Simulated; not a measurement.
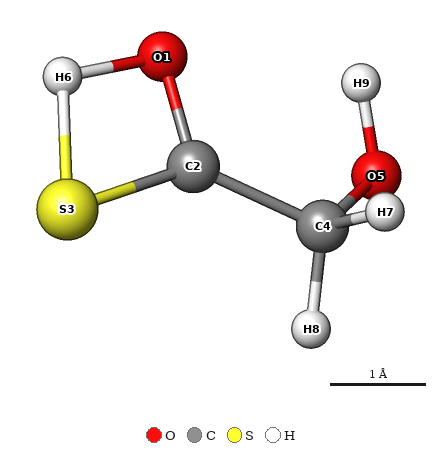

**Figure 1.** The input geometry (ball-and-stick view, seen at a tilt; atoms are numbered from 1 in the order of the input). Bond lengths as drawn: C–C 1.54 Å, C–H 1.09 to 1.10 Å, C–O 1.29 to 1.43 Å, C–S 1.70 Å, H–O 0.99 to 1.27 Å and H–S 1.59 Å.

**C2H4O2S: molecular dynamics (part 1 of 3)**

The run: molecular dynamics of C2H4O2S. Method and program: RHF/STO-3G.

It belongs to a series of runs on one base structure; here: dynamics from the highest image of the converged band. Figures and captions count atoms from 1; the log counts them from 0 in places.

**The input**
```yaml
crystal:
  periodic: [false, false, false]
  atoms:
    - { symbol: O, position_ang: [-0.455566, 1.431011, 0.151147] }
    - { symbol: C, position_ang: [-0.062774, 0.281164, 0.582744] }
    - { symbol: S, position_ang: [-0.054067, 0.448893, 2.269551] }
    - { symbol: C, position_ang: [0.29853, -0.844988, -0.399003] }
    - { symbol: O, position_ang: [-0.310738, -0.668724, -1.683006] }
    - { symbol: H, position_ang: [-0.496935, 1.693666, 1.388141] }
    - { symbol: H, position_ang: [1.396487, -0.880744, -0.464614] }
    - { symbol: H, position_ang: [-0.035864, -1.804183, 0.00756] }
    - { symbol: H, position_ang: [-0.190672, 0.297606, -1.869719] }
basis:
  gaussian: { orbitals: STO-3G }
hamiltonian:
  xc: hf
md:
  timestep: 0.5
  n_steps: 200
  ensemble: nve
  temperature: 100.0
  initial_velocities: maxwell_boltzmann
  seed: 4004
```

Command:
```bash
dft run input.yaml --threads 1 --pin off --max-ram 2048MiB --backend cpu --events-out ev --progress --plain --runs-dir out
```

**Output**
```
Engine: dft, aarch64-unknown-linux-gnu
Functional definition: HF
  exchange = exact_x
  correlation = 0
485 factors; integrals over basis functions are off by at most 1.4e-5 eV
mean field evaluation 1: about -16807.4423 eV, gradient 4.1e1 eV
mean field evaluation 2: about -16807.6341 eV, gradient 4.1e1 eV
mean field evaluation 4: about -16813.0539 eV, gradient 2.7e0 eV
mean field evaluation 8: about -16813.0939 eV, gradient 2.1e-1 eV
mean field -16813.09454104 eV, -617.8698280584 hartree, gradient 2.3e-5 eV, S^2 0.000000; 0 other end points of the search recorded, 0 dependent functions left out
the calculation of the forces begins
reference -16813.09454104 eV, -617.8698280584 hartree; 24, 24 occupied and 9, 9 virtual orbitals, 485 factors
md step     0: t =     0.00 fs  T =   100.0 K  F+E_penalty+E_count = -16813.09454104 eV  E_kin = 0.090482 eV  conserved = -16813.00405904 eV  (32 SCF iters)
these checks for a lower state are left out or cut short: starts, cluster_reference, orbital_swaps, neighbouring_geometries, increment
485 factors; integrals over basis functions are off by at most 1.4e-5 eV
mean field evaluation 16: about -16813.0914 eV, gradient 2.0e-4 eV
mean field -16813.09144835 eV, -617.8697144041 hartree, gradient 1.0e-5 eV, S^2 0.000000; 0 other end points of the search recorded, 0 dependent functions left out
the calculation of the forces begins
reference -16813.09144835 eV, -617.8697144041 hartree; 24, 24 occupied and 9, 9 virtual orbitals, 485 factors
md step     1: t =     0.50 fs  T =    96.7 K  F+E_penalty+E_count = -16813.09144835 eV  E_kin = 0.087462 eV  conserved = -16813.00398645 eV  (33 SCF iters)
[... from here on the SCF iterations and repeated set-up lines of each step are left out, up to the last step ...]
md step     2: t =     1.00 fs  T =    87.9 K  F+E_penalty+E_count = -16813.08332402 eV  E_kin = 0.079541 eV  conserved = -16813.00378344 eV  (33 SCF iters)
md step     3: t =     1.50 fs  T =    77.1 K  F+E_penalty+E_count = -16813.07333375 eV  E_kin = 0.069791 eV  conserved = -16813.00354225 eV  (33 SCF iters)
md step     4: t =     2.00 fs  T =    68.3 K  F+E_penalty+E_count = -16813.06521448 eV  E_kin = 0.061836 eV  conserved = -16813.00337875 eV  (33 SCF iters)
md step     5: t =     2.50 fs  T =    64.2 K  F+E_penalty+E_count = -16813.06150007 eV  E_kin = 0.058133 eV  conserved = -16813.00336713 eV  (33 SCF iters)
md step     6: t =     3.00 fs  T =    65.1 K  F+E_penalty+E_count = -16813.06238886 eV  E_kin = 0.058892 eV  conserved = -16813.00349721 eV  (34 SCF iters)
md step     7: t =     3.50 fs  T =    68.8 K  F+E_penalty+E_count = -16813.06589289 eV  E_kin = 0.062208 eV  conserved = -16813.00368480 eV  (33 SCF iters)
md step     8: t =     4.00 fs  T =    72.2 K  F+E_penalty+E_count = -16813.06911503 eV  E_kin = 0.065289 eV  conserved = -16813.00382590 eV  (33 SCF iters)
md step     9: t =     4.50 fs  T =    72.9 K  F+E_penalty+E_count = -16813.06984415 eV  E_kin = 0.065990 eV  conserved = -16813.00385434 eV  (32 SCF iters)
md step    10: t =     5.00 fs  T =    70.5 K  F+E_penalty+E_count = -16813.06759245 eV  E_kin = 0.063825 eV  conserved = -16813.00376778 eV  (32 SCF iters)
md step    11: t =     5.50 fs  T =    66.4 K  F+E_penalty+E_count = -16813.06365925 eV  E_kin = 0.060043 eV  conserved = -16813.00361594 eV  (32 SCF iters)
md step    12: t =     6.00 fs  T =    62.9 K  F+E_penalty+E_count = -16813.06038226 eV  E_kin = 0.056915 eV  conserved = -16813.00346716 eV  (32 SCF iters)
md step    13: t =     6.50 fs  T =    62.7 K  F+E_penalty+E_count = -16813.06008104 eV  E_kin = 0.056707 eV  conserved = -16813.00337446 eV  (32 SCF iters)
md step    14: t =     7.00 fs  T =    67.3 K  F+E_penalty+E_count = -16813.06422398 eV  E_kin = 0.060869 eV  conserved = -16813.00335476 eV  (31 SCF iters)
md step    15: t =     7.50 fs  T =    77.1 K  F+E_penalty+E_count = -16813.07316236 eV  E_kin = 0.069779 eV  conserved = -16813.00338305 eV  (31 SCF iters)
md step    16: t =     8.00 fs  T =    91.9 K  F+E_penalty+E_count = -16813.08652203 eV  E_kin = 0.083120 eV  conserved = -16813.00340241 eV  (31 SCF iters)
md step    17: t =     8.50 fs  T =   111.4 K  F+E_penalty+E_count = -16813.10410572 eV  E_kin = 0.100762 eV  conserved = -16813.00334331 eV  (31 SCF iters)
md step    18: t =     9.00 fs  T =   136.9 K  F+E_penalty+E_count = -16813.12700492 eV  E_kin = 0.123858 eV  conserved = -16813.00314693 eV  (31 SCF iters)
md step    19: t =     9.50 fs  T =   172.1 K  F+E_penalty+E_count = -16813.15855073 eV  E_kin = 0.155754 eV  conserved = -16813.00279648 eV  (54 SCF iters)
md step    20: t =    10.00 fs  T =   223.6 K  F+E_penalty+E_count = -16813.20465440 eV  E_kin = 0.202298 eV  conserved = -16813.00235599 eV  (30 SCF iters)
md step    21: t =    10.50 fs  T =   299.4 K  F+E_penalty+E_count = -16813.27292082 eV  E_kin = 0.270881 eV  conserved = -16813.00203953 eV  (29 SCF iters)
md step    22: t =    11.00 fs  T =   406.0 K  F+E_penalty+E_count = -16813.36961042 eV  E_kin = 0.367354 eV  conserved = -16813.00225657 eV  (29 SCF iters)
md step    23: t =    11.50 fs  T =   542.0 K  F+E_penalty+E_count = -16813.49391493 eV  E_kin = 0.490431 eV  conserved = -16813.00348400 eV  (29 SCF iters)
md step    24: t =    12.00 fs  T =   691.7 K  F+E_penalty+E_count = -16813.63161602 eV  E_kin = 0.625867 eV  conserved = -16813.00574925 eV  (31 SCF iters)
md step    25: t =    12.50 fs  T =   826.3 K  F+E_penalty+E_count = -16813.75551042 eV  E_kin = 0.747614 eV  conserved = -16813.00789648 eV  (31 SCF iters)
md step    26: t =    13.00 fs  T =   922.1 K  F+E_penalty+E_count = -16813.84211201 eV  E_kin = 0.834335 eV  conserved = -16813.00777694 eV  (29 SCF iters)
md step    27: t =    13.50 fs  T =   989.2 K  F+E_penalty+E_count = -16813.89980506 eV  E_kin = 0.895045 eV  conserved = -16813.00476031 eV  (29 SCF iters)
md step    28: t =    14.00 fs  T =  1073.2 K  F+E_penalty+E_count = -16813.97332784 eV  E_kin = 0.971015 eV  conserved = -16813.00231261 eV  (29 SCF iters)
md step    29: t =    14.50 fs  T =  1205.5 K  F+E_penalty+E_count = -16814.09514183 eV  E_kin = 1.090786 eV  conserved = -16813.00435570 eV  (30 SCF iters)
md step    30: t =    15.00 fs  T =  1355.3 K  F+E_penalty+E_count = -16814.23531665 eV  E_kin = 1.226315 eV  conserved = -16813.00900179 eV  (29 SCF iters)
md step    31: t =    15.50 fs  T =  1454.3 K  F+E_penalty+E_count = -16814.32740136 eV  E_kin = 1.315918 eV  conserved = -16813.01148298 eV  (29 SCF iters)
md step    32: t =    16.00 fs  T =  1462.5 K  F+E_penalty+E_count = -16814.33373201 eV  E_kin = 1.323310 eV  conserved = -16813.01042245 eV  (29 SCF iters)
md step    33: t =    16.50 fs  T =  1393.0 K  F+E_penalty+E_count = -16814.26799900 eV  E_kin = 1.260435 eV  conserved = -16813.00756415 eV  (30 SCF iters)
md step    34: t =    17.00 fs  T =  1290.6 K  F+E_penalty+E_count = -16814.17261192 eV  E_kin = 1.167794 eV  conserved = -16813.00481761 eV  (29 SCF iters)
md step    35: t =    17.50 fs  T =  1201.5 K  F+E_penalty+E_count = -16814.09021850 eV  E_kin = 1.087124 eV  conserved = -16813.00309457 eV  (29 SCF iters)
md step    36: t =    18.00 fs  T =  1155.9 K  F+E_penalty+E_count = -16814.04845566 eV  E_kin = 1.045877 eV  conserved = -16813.00257888 eV  (29 SCF iters)
md step    37: t =    18.50 fs  T =  1163.4 K  F+E_penalty+E_count = -16814.05589418 eV  E_kin = 1.052692 eV  conserved = -16813.00320235 eV  (30 SCF iters)
md step    38: t =    19.00 fs  T =  1213.2 K  F+E_penalty+E_count = -16814.10262482 eV  E_kin = 1.097741 eV  conserved = -16813.00488390 eV  (28 SCF iters)
md step    39: t =    19.50 fs  T =  1276.1 K  F+E_penalty+E_count = -16814.16203661 eV  E_kin = 1.154601 eV  conserved = -16813.00743556 eV  (29 SCF iters)
md step    40: t =    20.00 fs  T =  1309.8 K  F+E_penalty+E_count = -16814.19524395 eV  E_kin = 1.185120 eV  conserved = -16813.01012374 eV  (28 SCF iters)
md step    41: t =    20.50 fs  T =  1274.7 K  F+E_penalty+E_count = -16814.16454395 eV  E_kin = 1.153411 eV  conserved = -16813.01113317 eV  (28 SCF iters)
md step    42: t =    21.00 fs  T =  1164.7 K  F+E_penalty+E_count = -16814.06198130 eV  E_kin = 1.053807 eV  conserved = -16813.00817384 eV  (28 SCF iters)
md step    43: t =    21.50 fs  T =  1037.1 K  F+E_penalty+E_count = -16813.94015353 eV  E_kin = 0.938406 eV  conserved = -16813.00174743 eV  (28 SCF iters)
md step    44: t =    22.00 fs  T =   994.8 K  F+E_penalty+E_count = -16813.89780124 eV  E_kin = 0.900091 eV  conserved = -16812.99771067 eV  (28 SCF iters)
md step    45: t =    22.50 fs  T =  1097.2 K  F+E_penalty+E_count = -16813.99375429 eV  E_kin = 0.992780 eV  conserved = -16813.00097431 eV  (28 SCF iters)
md step    46: t =    23.00 fs  T =  1295.8 K  F+E_penalty+E_count = -16814.18022185 eV  E_kin = 1.172481 eV  conserved = -16813.00774049 eV  (28 SCF iters)
md step    47: t =    23.50 fs  T =  1484.2 K  F+E_penalty+E_count = -16814.35444019 eV  E_kin = 1.342973 eV  conserved = -16813.01146687 eV  (28 SCF iters)
md step    48: t =    24.00 fs  T =  1593.8 K  F+E_penalty+E_count = -16814.45286368 eV  E_kin = 1.442113 eV  conserved = -16813.01075092 eV  (28 SCF iters)
md step    49: t =    24.50 fs  T =  1625.2 K  F+E_penalty+E_count = -16814.47839621 eV  E_kin = 1.470538 eV  conserved = -16813.00785830 eV  (28 SCF iters)
md step    50: t =    25.00 fs  T =  1620.1 K  F+E_penalty+E_count = -16814.47093520 eV  E_kin = 1.465928 eV  conserved = -16813.00500697 eV  (28 SCF iters)
md step    51: t =    25.50 fs  T =  1624.7 K  F+E_penalty+E_count = -16814.47333734 eV  E_kin = 1.470103 eV  conserved = -16813.00323438 eV  (29 SCF iters)
md step    52: t =    26.00 fs  T =  1669.5 K  F+E_penalty+E_count = -16814.51336228 eV  E_kin = 1.510571 eV  conserved = -16813.00279125 eV  (29 SCF iters)
md step    53: t =    26.50 fs  T =  1762.2 K  F+E_penalty+E_count = -16814.59809282 eV  E_kin = 1.594433 eV  conserved = -16813.00365933 eV  (29 SCF iters)
md step    54: t =    27.00 fs  T =  1887.4 K  F+E_penalty+E_count = -16814.71355318 eV  E_kin = 1.707774 eV  conserved = -16813.00577919 eV  (29 SCF iters)
md step    55: t =    27.50 fs  T =  2008.3 K  F+E_penalty+E_count = -16814.82607947 eV  E_kin = 1.817136 eV  conserved = -16813.00894318 eV  (29 SCF iters)
md step    56: t =    28.00 fs  T =  2072.0 K  F+E_penalty+E_count = -16814.88714167 eV  E_kin = 1.874823 eV  conserved = -16813.01231871 eV  (29 SCF iters)
md step    57: t =    28.50 fs  T =  2027.6 K  F+E_penalty+E_count = -16814.84847102 eV  E_kin = 1.834598 eV  conserved = -16813.01387293 eV  (50 SCF iters)
md step    58: t =    29.00 fs  T =  1860.2 K  F+E_penalty+E_count = -16814.69411975 eV  E_kin = 1.683144 eV  conserved = -16813.01097595 eV  (29 SCF iters)
md step    59: t =    29.50 fs  T =  1627.4 K  F+E_penalty+E_count = -16814.47635745 eV  E_kin = 1.472473 eV  conserved = -16813.00388426 eV  (29 SCF iters)
md step    60: t =    30.00 fs  T =  1443.0 K  F+E_penalty+E_count = -16814.30440643 eV  E_kin = 1.305643 eV  conserved = -16812.99876318 eV  (29 SCF iters)
md step    61: t =    30.50 fs  T =  1384.0 K  F+E_penalty+E_count = -16814.25350465 eV  E_kin = 1.252253 eV  conserved = -16813.00125129 eV  (29 SCF iters)
md step    62: t =    31.00 fs  T =  1414.9 K  F+E_penalty+E_count = -16814.28797620 eV  E_kin = 1.280251 eV  conserved = -16813.00772539 eV  (29 SCF iters)
md step    63: t =    31.50 fs  T =  1435.3 K  F+E_penalty+E_count = -16814.30998339 eV  E_kin = 1.298718 eV  conserved = -16813.01126567 eV  (29 SCF iters)
md step    64: t =    32.00 fs  T =  1379.8 K  F+E_penalty+E_count = -16814.25873854 eV  E_kin = 1.248467 eV  conserved = -16813.01027129 eV  (29 SCF iters)
md step    65: t =    32.50 fs  T =  1253.3 K  F+E_penalty+E_count = -16814.14109013 eV  E_kin = 1.134043 eV  conserved = -16813.00704758 eV  (31 SCF iters)
md step    66: t =    33.00 fs  T =  1103.0 K  F+E_penalty+E_count = -16814.00191851 eV  E_kin = 0.998060 eV  conserved = -16813.00385895 eV  (31 SCF iters)
md step    67: t =    33.50 fs  T =   981.1 K  F+E_penalty+E_count = -16813.88944942 eV  E_kin = 0.887707 eV  conserved = -16813.00174286 eV  (32 SCF iters)
md step    68: t =    34.00 fs  T =   924.0 K  F+E_penalty+E_count = -16813.83704796 eV  E_kin = 0.836091 eV  conserved = -16813.00095652 eV  (31 SCF iters)
md step    69: t =    34.50 fs  T =   945.9 K  F+E_penalty+E_count = -16813.85740154 eV  E_kin = 0.855878 eV  conserved = -16813.00152377 eV  (32 SCF iters)
md step    70: t =    35.00 fs  T =  1036.6 K  F+E_penalty+E_count = -16813.94140545 eV  E_kin = 0.937961 eV  conserved = -16813.00344460 eV  (32 SCF iters)
md step    71: t =    35.50 fs  T =  1162.6 K  F+E_penalty+E_count = -16814.05850837 eV  E_kin = 1.051959 eV  conserved = -16813.00654911 eV  (31 SCF iters)
md step    72: t =    36.00 fs  T =  1271.7 K  F+E_penalty+E_count = -16814.16071117 eV  E_kin = 1.150704 eV  conserved = -16813.01000758 eV  (31 SCF iters)
md step    73: t =    36.50 fs  T =  1310.0 K  F+E_penalty+E_count = -16814.19717897 eV  E_kin = 1.185351 eV  conserved = -16813.01182833 eV  (29 SCF iters)
md step    74: t =    37.00 fs  T =  1254.9 K  F+E_penalty+E_count = -16814.14502844 eV  E_kin = 1.135422 eV  conserved = -16813.00960649 eV  (30 SCF iters)
md step    75: t =    37.50 fs  T =  1147.3 K  F+E_penalty+E_count = -16814.04190254 eV  E_kin = 1.038086 eV  conserved = -16813.00381695 eV  (30 SCF iters)
md step    76: t =    38.00 fs  T =  1075.9 K  F+E_penalty+E_count = -16813.97351872 eV  E_kin = 0.973491 eV  conserved = -16813.00002751 eV  (29 SCF iters)
md step    77: t =    38.50 fs  T =  1095.6 K  F+E_penalty+E_count = -16813.99397219 eV  E_kin = 0.991321 eV  conserved = -16813.00265142 eV  (29 SCF iters)
md step    78: t =    39.00 fs  T =  1169.5 K  F+E_penalty+E_count = -16814.06634271 eV  E_kin = 1.058219 eV  conserved = -16813.00812350 eV  (29 SCF iters)
md step    79: t =    39.50 fs  T =  1214.9 K  F+E_penalty+E_count = -16814.10993653 eV  E_kin = 1.099225 eV  conserved = -16813.01071103 eV  (29 SCF iters)
md step    80: t =    40.00 fs  T =  1184.4 K  F+E_penalty+E_count = -16814.08119807 eV  E_kin = 1.071700 eV  conserved = -16813.00949786 eV  (30 SCF iters)
md step    81: t =    40.50 fs  T =  1089.9 K  F+E_penalty+E_count = -16813.99289392 eV  E_kin = 0.986196 eV  conserved = -16813.00669746 eV  (30 SCF iters)
md step    82: t =    41.00 fs  T =   973.9 K  F+E_penalty+E_count = -16813.88536538 eV  E_kin = 0.881196 eV  conserved = -16813.00416914 eV  (30 SCF iters)
md step    83: t =    41.50 fs  T =   878.2 K  F+E_penalty+E_count = -16813.79733213 eV  E_kin = 0.794623 eV  conserved = -16813.00270938 eV  (30 SCF iters)
md step    84: t =    42.00 fs  T =   828.6 K  F+E_penalty+E_count = -16813.75216135 eV  E_kin = 0.749757 eV  conserved = -16813.00240484 eV  (30 SCF iters)
md step    85: t =    42.50 fs  T =   831.0 K  F+E_penalty+E_count = -16813.75512157 eV  E_kin = 0.751943 eV  conserved = -16813.00317878 eV  (30 SCF iters)
md step    86: t =    43.00 fs  T =   872.2 K  F+E_penalty+E_count = -16813.79411981 eV  E_kin = 0.789143 eV  conserved = -16813.00497699 eV  (31 SCF iters)
md step    87: t =    43.50 fs  T =   921.2 K  F+E_penalty+E_count = -16813.84109941 eV  E_kin = 0.833531 eV  conserved = -16813.00756843 eV  (30 SCF iters)
md step    88: t =    44.00 fs  T =   935.7 K  F+E_penalty+E_count = -16813.85684395 eV  E_kin = 0.846673 eV  conserved = -16813.01017113 eV  (29 SCF iters)
md step    89: t =    44.50 fs  T =   878.3 K  F+E_penalty+E_count = -16813.80560191 eV  E_kin = 0.794748 eV  conserved = -16813.01085343 eV  (29 SCF iters)
md step    90: t =    45.00 fs  T =   747.7 K  F+E_penalty+E_count = -16813.68417451 eV  E_kin = 0.676519 eV  conserved = -16813.00765508 eV  (29 SCF iters)
```

Time and hardware: the run behind this (9 atoms in its input) took 1.9 min of wall time on one thread of Arm Neoverse V1, with a peak memory of 0.078 GiB. The host was shared with other jobs. The program was a development build.
